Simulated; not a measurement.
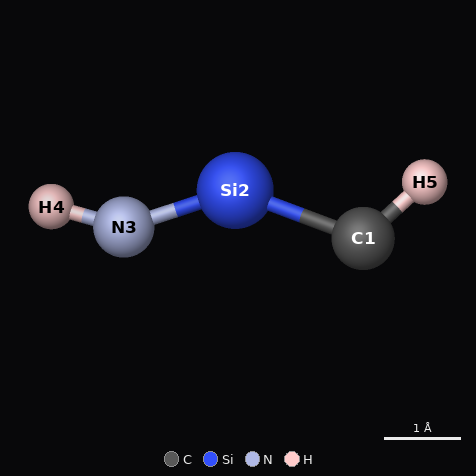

Numbered structure. The species has charge +1 and is a spin singlet. The geometry was computed by an optimisation with PBE0-D4/def2-TZVP. No frequency run is at hand to confirm it as a minimum.

List the bonds and their lengths.

```json
{"bond": "C1–Si2", "length (Å)": "1.841"}
{"bond": "C1–H5", "length (Å)": "1.105"}
{"bond": "Si2–N3", "length (Å)": "1.549"}
{"bond": "N3–H4", "length (Å)": "1.011"}
```

Cost: the PBE0-D4/def2-TZVP run behind this (5 atoms in its input) took 13 s of wall time on 2 threads of Intel Xeon Platinum 8488C. The host was shared with other jobs. The program was a development build.
